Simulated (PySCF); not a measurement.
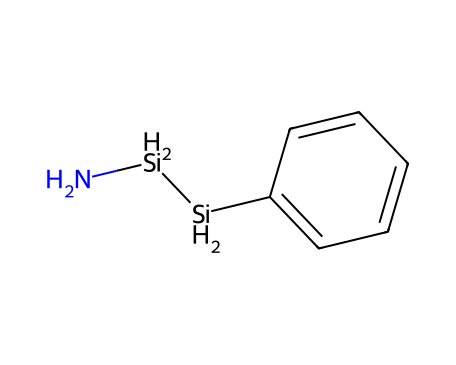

The picture comes from a calculation with PySCF.

A structural formula.

### Write the SMILES.

N[SiH2][SiH2]c1ccccc1

### Give the formula, hydrogens included.

C6H11NSi2.

### An optimisation with PBE0-D3(BJ)/def2-SVP gave a structure of which point group?

C1. Other conformers may differ.

Time and hardware: the PBE0-D3(BJ)/def2-SVP geometry optimisation behind this (20 atoms in its input) took 4.2 min of wall time on one thread of Arm Neoverse V1, with a peak memory of 0.92 GiB. The host was shared, so the time is rough.
